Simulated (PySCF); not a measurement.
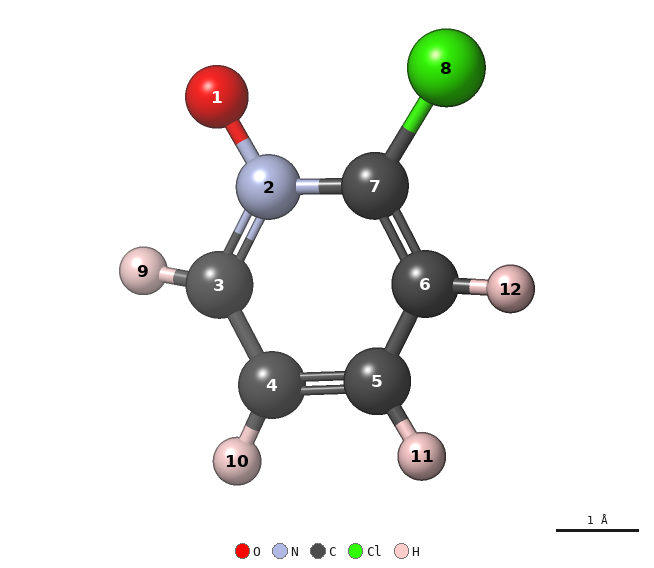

Orthographic view. Depth is shown by fading: the farther an atom, the more it takes the colour of the background. Geometry: a distorted geometry made from a computed GFN2-xTB structure, not a minimum.

Give the geometry as a Z-matrix, atoms in numerical order, with these reference atoms: 2 to 1; 3 to 2, 1; 4 to 3, 2, 1; 5 to 4, 3, 2; 6 to 5, 4, 3; 7 to 6, 5, 4; 8 to 7, 6, 5; 9 to 3, 2, 1; 10 to 4, 3, 9; 11 to 5, 6, 7; 12 to 6, 5, 11.

```
O  
N    1   1.281
C    2   1.375   1   121.8
C    3   1.403   2   122.7   1  -175.2
C    4   1.405   3   116.4   2     3.0
C    5   1.348   4   119.1   3    -6.9
C    6   1.367   5   124.7   4     8.0
Cl   7   1.726   6   119.4   5   178.3
H    3   1.092   2   109.7   1    15.5
H    4   1.061   3   124.0   9    -9.5
H    5   1.089   6   120.6   7  -177.6
H    6   1.136   5   114.3  11    -4.9
```

The PBE0/pcSseg-1 NMR shielding run behind this (12 atoms in its input) took 15 s (wall time) on one thread of Intel Xeon 6975P-C, with a peak memory of 0.74 GiB. The host was shared with other jobs.
